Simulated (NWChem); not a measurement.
# Single-point calculation, with input and output: C$_{2}$H$_{5}$BSi

- system: C$_{2}$H$_{5}$BSi
- method: TPSS/pcseg-1, RKS, dispersion D3(BJ) (NWChem 7.3.0)

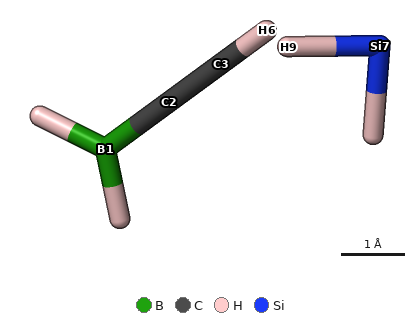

**Figure 1.** The structure as given in the input (stick view, seen at an oblique angle; atoms are numbered from 1 in the order of the input). Bond lengths as drawn: B–C 1.50 Å, B–H 1.19 Å, C–C 1.21 Å, C–H 1.07 Å and H–Si 1.53 Å.

### The input
```
start a
title "C2H5BSi energy"
memory stack 880 mb heap 220 mb global 1100 mb

geometry units bohr noautosym nocenter noautoz
   B  -1.58251335  1.24340200 -0.73056812
   C   0.51319292 -0.40330535  0.23734960
   C   2.20279705 -1.73083795  1.01705060
   H  -3.33202179  0.31630236 -1.81035763
   H  -1.49350725  3.47497958 -0.41744050
   H   3.69209021 -2.90057842  1.70396605
   Si  4.58770701 -3.88539030 -4.86576131
   H   2.04795289 -4.35356994 -6.14627753
   H   3.43986846 -1.82373689 -3.20996438
end

basis spherical bse
   B library pcseg-1
   C library pcseg-1
   H library pcseg-1
   Si library pcseg-1
end

dft
   xc xtpss03 ctpss03
   disp vdw 4
   grid fine
   convergence energy 1e-08
   maxiter 100
   mulliken
   noprint "final vectors analysis"
end

task dft energy
```

Machine: 1 thread of Intel Xeon @ 2.50GHz (Skylake/Cascade Lake), 16 GiB of memory available, shared host.

Launch command:
```bash
nwchem a.nw > a.out
```

### Log
```
Northwest Computational Chemistry Package (NWChem) 7.3.0
             --------------------------------------------------------

           Job information
           ---------------

    nwchem branch   = 7.3.0
    use scalapack   = T
    input           = a.nw
    prefix          = a.
    data base       = ./a.db
    status          = startup
    nproc           =        1

           Memory information
           ------------------

    heap     =     28835838 doubles =      220.0 Mbytes
    stack    =    115343355 doubles =      880.0 Mbytes
    global   =    144179200 doubles =     1100.0 Mbytes (distinct from heap & stack)
    total    =    288358393 doubles =     2200.0 Mbytes
    verify   = yes
    hardfail = no

           Directory information
           ---------------------

  0 permanent = .
  0 scratch   = .

                                NWChem Input Module
                                -------------------

                                  C2H5BSi energy
                                  --------------

                             Geometry "geometry" -> ""
                             -------------------------

 Output coordinates in a.u. (scale by  1.000000000 to convert to a.u.)

  No.       Tag          Charge          X              Y              Z
 ---- ---------------- ---------- -------------- -------------- --------------
    1 B                    5.0000    -1.58251335     1.24340200    -0.73056812
    2 C                    6.0000     0.51319292    -0.40330535     0.23734960
    3 C                    6.0000     2.20279705    -1.73083795     1.01705060
    4 H                    1.0000    -3.33202179     0.31630236    -1.81035763
    5 H                    1.0000    -1.49350725     3.47497958    -0.41744050
    6 H                    1.0000     3.69209021    -2.90057842     1.70396605
    7 Si                  14.0000     4.58770701    -3.88539030    -4.86576131
    8 H                    1.0000     2.04795289    -4.35356994    -6.14627753
    9 H                    1.0000     3.43986846    -1.82373689    -3.20996438

      Atomic Mass
      -----------

      B                 11.009310
      C                 12.000000
      H                  1.007825
      Si                27.976930

 Effective nuclear repulsion energy (a.u.)      99.5935000268

            Nuclear Dipole moment (a.u.)
            ----------------------------
        X                 Y               Z
 ---------------- ---------------- ----------------
    76.9656537300   -66.2699173100   -74.1271717300

            XYZ format geometry
            -------------------
     9
 geometry
 B                    -0.83743006     0.65798005    -0.38660003
 C                     0.27157002    -0.21342002     0.12560001
 C                     1.16567008    -0.91592006     0.53820004
 H                    -1.76323012     0.16738001    -0.95800007
 H                    -0.79033006     1.83888013    -0.22090002
 H                     1.95377014    -1.53492011     0.90170007
 Si                    2.42771017    -2.05606015    -2.57485018
 H                     1.08373008    -2.30381016    -3.25247023
 H                     1.82030013    -0.96508007    -1.69864012

 ==============================================================================
                                internuclear distances
 ------------------------------------------------------------------------------
       center one      |      center two      | atomic units |       a.u.
 ------------------------------------------------------------------------------
    2 C                |   1 B                |     2.83558  |     2.83558
    3 C                |   2 C                |     2.28583  |     2.28583
    4 H                |   1 B                |     2.25527  |     2.25527
    5 H                |   1 B                |     2.25520  |     2.25520
    6 H                |   3 C                |     2.01448  |     2.01448
    8 H                |   7 Si               |     2.88258  |     2.88258
    9 H                |   7 Si               |     2.88264  |     2.88264
 ------------------------------------------------------------------------------
                         number of included internuclear distances:          7
 ==============================================================================

 ==============================================================================
                                 internuclear angles
 ------------------------------------------------------------------------------
        center 1       |       center 2       |       center 3       |  degrees
 ------------------------------------------------------------------------------
    2 C                |   1 B                |   4 H                |   119.87
    2 C                |   1 B                |   5 H                |   119.87
    4 H                |   1 B                |   5 H                |   120.26
    1 B                |   2 C                |   3 C                |   179.98
    2 C                |   3 C                |   6 H                |   179.99
    8 H                |   7 Si               |   9 H                |    91.17
 ------------------------------------------------------------------------------
                            number of included internuclear angles:          6
 ==============================================================================

                      Basis "ao basis" -> "" (spherical)
                      -----
  [basis functions not shown]

 Summary of "ao basis" -> "" (spherical)
 ------------------------------------------------------------------------------
       Tag                 Description            Shells   Functions and Types
 ---------------- ------------------------------  ------  ---------------------
 B                          pcseg-1                  6       14   3s2p1d
 C                          pcseg-1                  6       14   3s2p1d
 H                          pcseg-1                  3        5   2s1p
 Si                         pcseg-1                  8       18   4s3p1d

                                 NWChem DFT Module
                                 -----------------

                                  C2H5BSi energy

 Summary of "ao basis" -> "ao basis" (spherical)
 ------------------------------------------------------------------------------
       Tag                 Description            Shells   Functions and Types
 ---------------- ------------------------------  ------  ---------------------
 B                          pcseg-1                  6       14   3s2p1d
 C                          pcseg-1                  6       14   3s2p1d
 H                          pcseg-1                  3        5   2s1p
 Si                         pcseg-1                  8       18   4s3p1d

  Caching 1-el integrals
  itol2e modified to match energy
  convergence criterion.
  tol_rho modified to match energy
  convergence criterion.

            General Information
            -------------------
          SCF calculation type: DFT
          Wavefunction type:  closed shell.
          No. of atoms     :     9
          No. of electrons :    36
           Alpha electrons :    18
            Beta electrons :    18
          Charge           :     0
          Spin multiplicity:     1
          Use of symmetry is: off; symmetry adaption is: off
          Maximum number of iterations: 100
          AO basis - number of functions:    85
                     number of shells:    41
          Convergence on energy requested:  1.00D-08
          Convergence on density requested:  1.00D-05
          Convergence on gradient requested:  5.00D-04

              XC Information
              --------------
                  TPSS metaGGA Exchange Functional  1.000
             TPSS03 metaGGA Correlation Functional  1.000

             Grid Information
             ----------------
          Grid used for XC integration:  fine
          Radial quadrature: Mura-Knowles
          Angular quadrature: Lebedev.
          Tag              B.-S. Rad. Rad. Pts. Rad. Cut. Ang. Pts.
          ---              ---------- --------- --------- ---------
          B                   0.85       70          14.0       590
          C                   0.70       70          12.0       590
          H                   0.35       60          15.0       590
          Si                  1.10      123          14.0       770
          Grid pruning is: on
          Number of quadrature shells:   633
          Spatial weights used:  Erf1

          Convergence Information
          -----------------------
          Convergence aids based upon iterative change in
          total energy or number of iterations.
          Levelshifting, if invoked, occurs when the
          HOMO/LUMO gap drops below (HL_TOL):  1.00D-02
          DIIS, if invoked, will attempt to extrapolate
          using up to (NFOCK): 10 stored Fock matrices.

                    Damping( 0%)  Levelshifting(0.5)       DIIS
                  --------------- ------------------- ---------------
          dE  on:    start            ASAP                start
          dE off:    2 iters        100 iters           100 iters

      Screening Tolerance Information
      -------------------------------
          Density screening/tol_rho:  1.00D-11
          AO Gaussian exp screening on grid/accAOfunc:  18
          CD Gaussian exp screening on grid/accCDfunc:  20
          XC Gaussian exp screening on grid/accXCfunc:  20
          Schwarz screening/accCoul:  1.00D-09

      Dispersion Parameters
      ---------------------

           DFT-D3BJ Model
          s6 scale factor  :        1.000000000000
          s8 scale factor  :        1.943500000000
          a1 parameter     :        0.453500000000
          a2 parameter     :        4.475200000000
              vdW contrib  :       -0.007521133534

      Superposition of Atomic Density Guess
      -------------------------------------

 Sum of atomic energies:        -391.12394600

      Non-variational initial energy
      ------------------------------

 Total energy =    -392.444944
 1-e energy   =    -733.128144
 2-e energy   =     241.089699
 HOMO         =      -0.229816
 LUMO         =      -0.104930

   Time after variat. SCF:      0.5

     ---------------------------------------------
      Total Density - Mulliken Population Analysis
     ---------------------------------------------

    Atom       Charge   Shell Charges
 -----------   ------   -------------------------------------------------------
    1 B    5     4.72   2.00  0.75  0.40  1.27  0.28  0.02
    2 C    6     6.29   2.00  0.84  0.60  2.05  0.78  0.03
    3 C    6     6.08   2.00  0.81  0.72  1.87  0.66  0.03
    4 H    1     1.03   0.75  0.27  0.01
    5 H    1     1.03   0.75  0.27  0.01
    6 H    1     0.85   0.64  0.19  0.02
    7 Si  14    13.63   2.00  2.00  1.16  0.69  5.99  1.36  0.38  0.05
    8 H    1     1.18   0.75  0.43  0.01
    9 H    1     1.18   0.75  0.42  0.01
   Time prior to 1st pass:      0.5

 Grid_pts file          = ./a.gridpts.0
 Record size in doubles =  12289        No. of grid_pts per rec  =   3070
 Max. records in memory =    176        Max. recs in file   = *********

           Memory utilization after 1st SCF pass:
           Heap Space remaining (MW):        0.00                 460
          Stack Space remaining (MW):      115.34           115342660

   convergence    iter        energy       DeltaE   RMS-Dens  Diis-err    time
 ---------------- ----- ----------------- --------- --------- ---------  ------
 d= 0,ls=0.0,diis     1   -393.3570402003 -4.93D+02  1.08D-02  2.80D-01     3.2
 d= 0,ls=0.0,diis     2   -393.3601369876 -3.10D-03  7.59D-03  3.00D-01     5.7
 d= 0,ls=0.0,diis     3   -393.3700695039 -9.93D-03  4.16D-03  2.39D-01     8.5
 d= 0,ls=0.0,diis     4   -393.4002060900 -3.01D-02  1.56D-03  1.85D-02    11.7
 d= 0,ls=0.0,diis     5   -393.4031898552 -2.98D-03  3.72D-04  6.84D-04    14.2
  Resetting Diis
 d= 0,ls=0.0,diis     6   -393.4033077814 -1.18D-04  8.13D-05  2.08D-05    16.6
 d= 0,ls=0.0,diis     7   -393.4033115512 -3.77D-06  2.40D-05  4.67D-07    19.4
 d= 0,ls=0.0,diis     8   -393.4033111803  3.71D-07  1.46D-05  2.97D-06    21.8
 d= 0,ls=0.0,diis     9   -393.4033116272 -4.47D-07  5.01D-06  1.39D-07    24.6
 d= 0,ls=0.0,diis    10   -393.4033116486 -2.15D-08  1.10D-06  4.51D-09    27.6
 d= 0,ls=0.0,diis    11   -393.4033116494 -7.97D-10  2.26D-07  1.57D-10    30.2

         Total DFT energy =     -393.403311649433
      One electron energy =     -736.434486128213
           Coulomb energy =      281.009289727277
    Exchange-Corr. energy =      -37.564094141728
 Nuclear repulsion energy =       99.593500026765

    Dispersion correction =       -0.007521133534

 Numeric. integr. density =       35.999999895130

     Total iterative time =     29.7s

     ---------------------------------------------
      Total Density - Mulliken Population Analysis
     ---------------------------------------------

    Atom       Charge   Shell Charges
 -----------   ------   -------------------------------------------------------
    1 B    5     4.84   2.00  0.69  0.33  1.53  0.26  0.03
    2 C    6     6.00   2.00  0.77  0.57  2.05  0.59  0.02
    3 C    6     6.20   2.00  0.75  0.74  2.03  0.66  0.02
    4 H    1     1.02   0.79  0.22  0.01
    5 H    1     1.02   0.79  0.22  0.01
    6 H    1     0.93   0.76  0.16  0.02
    7 Si  14    13.78   2.00  1.99  1.18  0.70  5.98  1.62  0.25  0.06
    8 H    1     1.12   0.77  0.34  0.01
    9 H    1     1.10   0.76  0.33  0.01

     -------------------------------------------
      Total Density - Lowdin Population Analysis
     -------------------------------------------

    Atom       Charge   Shell Charges
 -----------   ------   -------------------------------------------------------
    1 B    5     4.92   1.98  0.51  0.33  1.41  0.61  0.07
    2 C    6     6.09   1.99  0.61  0.39  1.89  1.15  0.05
    3 C    6     6.03   1.99  0.60  0.40  1.86  1.13  0.05
    4 H    1     1.02   0.69  0.31  0.02
    5 H    1     1.02   0.69  0.31  0.02
    6 H    1     0.92   0.63  0.23  0.06
    7 Si  14    13.78   2.00  1.96  0.96  0.66  5.88  1.55  0.68  0.08
    8 H    1     1.12   0.70  0.40  0.02
    9 H    1     1.11   0.70  0.39  0.02

 center of mass
 --------------
 x =   2.17430532 y =  -1.85151502 z =  -2.04448293

 moments of inertia (a.u.)
 ------------------
         739.132991358814         327.128745130509         291.816807333989
         327.128745130509         851.380070061020        -264.985673451767
         291.816807333989        -264.985673451767         686.797013439536

     Multipole analysis of the density
     ---------------------------------

     L   x y z        total         alpha         beta         nuclear
     -   - - -        -----         -----         ----         -------
     0   0 0 0     -0.000000    -18.000000    -18.000000     36.000000

     1   1 0 0      0.099459    -38.433098    -38.433098     76.965654
     1   0 1 0     -0.069395     33.100261     33.100261    -66.269917
     1   0 0 1      0.175917     37.151544     37.151544    -74.127172

     2   2 0 0    -27.449996   -204.157939   -204.157939    380.865881
     2   1 1 0      0.531263    158.090259    158.090259   -315.649255
     2   1 0 1      1.328291    152.287307    152.287307   -303.246324
     2   0 2 0    -25.907696   -153.402376   -153.402376    280.897056
     2   0 1 1     -3.267128   -138.955377   -138.955377    274.643626
     2   0 0 2    -24.779973   -209.943798   -209.943798    395.107624

 Task  times  cpu:       30.2s     wall:       30.2s
 Total times  cpu:       30.2s     wall:       30.2s
```

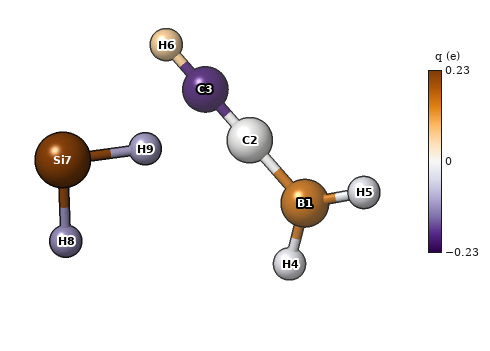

**Figure 2.** Mulliken charges, as the colour of each atom (ball-and-stick view, seen at a tilt; atoms are numbered from 1 in the order of the input). By element: B +0.16, C −0.20 to 0.00, H −0.12 to +0.07 and Si +0.22 e.

### Results in brief

```json
{"quantity": "outcome", "value": "converged"}
{"quantity": "total energy", "value": "−393.403312 hartree"}
{"quantity": "dispersion energy", "value": "−0.007521 hartree"}
{"quantity": "basis functions", "value": "85"}
{"quantity": "dipole moment", "value": "0.54 D"}
{"quantity": "wall time", "value": "31 s"}
{"quantity": "peak memory", "value": "0.12 GiB"}
```
